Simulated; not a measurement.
# Sr on Ag(100): the work function

The potential energy of an electron, averaged over planes parallel to the surface, for a clean slab of Ag(100) and one with Sr on its upper face (PBE). Zero is each slab's Fermi level.

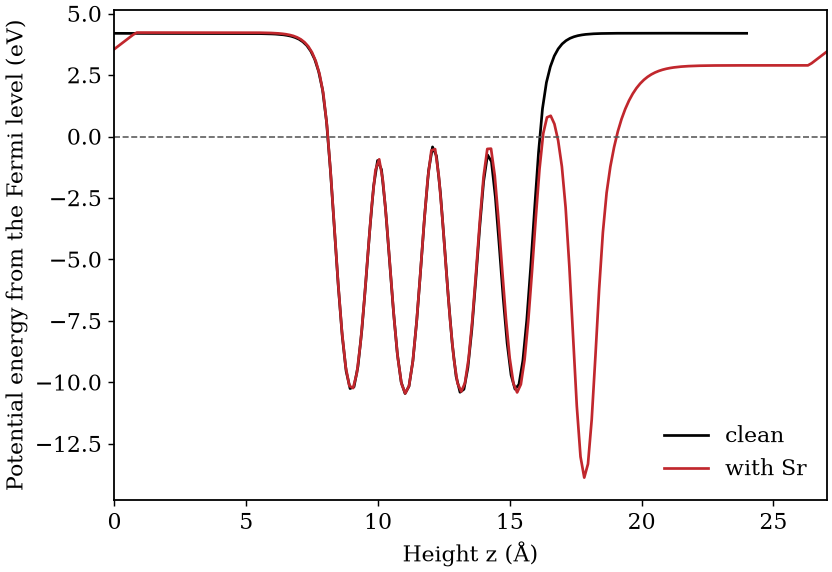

There is one Sr atom to 16.7 Å² of surface. Sr lowers the work function of the covered face from 4.20 to 2.89 eV; the bare lower face of the same slab stays at 4.23 eV. A drop means that the layer carries a dipole with its positive end outwards, of 0.12 e Å for each adsorbate. The slopes at the cell's edges are the counter-step of the dipole correction.

Unless a measurement is named, the values are calculated.

What the underlying runs cost (PBE, cutoff 420 eV), all on 4 threads of Arm Neoverse V1, shared host:

| run | formula | atoms | k-mesh | wall time |
| --- | --- | --- | --- | --- |
| relaxation of atoms | Ag | 4 | 10×10×1 | 17 s |
| relaxation of atoms and DOS | SrAg8 | 18 | 5×5×1 | 4 min |
